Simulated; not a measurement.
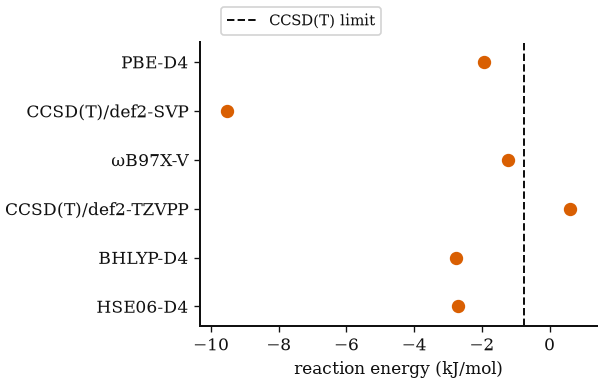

Electronic reaction energy of CH₅ClSn ([CH3][SnH2][Cl]) + C₂H₇BSe (CB(C)[SeH]) → CH₆SeSn ([CH3][SnH2][SeH]) + C₂H₆BCl (CB(C)Cl) (SMILES in brackets) at several levels (functionals in def2-TZVPP unless a basis is named), isolated molecules at PBE0-D4 triple-zeta geometries, minima by their frequencies, no zero-point or thermal terms. The line is frozen-core CCSD(T) at the basis limit (MP2 extrapolated from triple and quadruple zeta, plus CCSD(T) less MP2 in a smaller set). The distance of CCSD(T)/def2-SVP and CCSD(T)/def2-TZVPP to the limit includes basis error. Core potentials past Kr.

### What range do the values span, the line included?

From −9.5 kJ/mol (CCSD(T)/def2-SVP) to 0.6 kJ/mol (CCSD(T)/def2-TZVPP).

### Give the values.

```
             level  kJ/mol  less CCSD(T) limit
            PBE-D4    −1.9                −1.2
  CCSD(T)/def2-SVP    −9.5                −8.8
           ωB97X-V    −1.2                −0.5
CCSD(T)/def2-TZVPP     0.6                 1.4
          BHLYP-D4    −2.8                −2.0
          HSE06-D4    −2.7                −2.0
     CCSD(T) limit    −0.8                 0.0
```

Caveats: no scalar relativity up to krypton; outer-core shells are correlated without core-valence functions, which makes the correlated values less sure; spin-orbit coupling is left out, and with Sn it can shift these values.
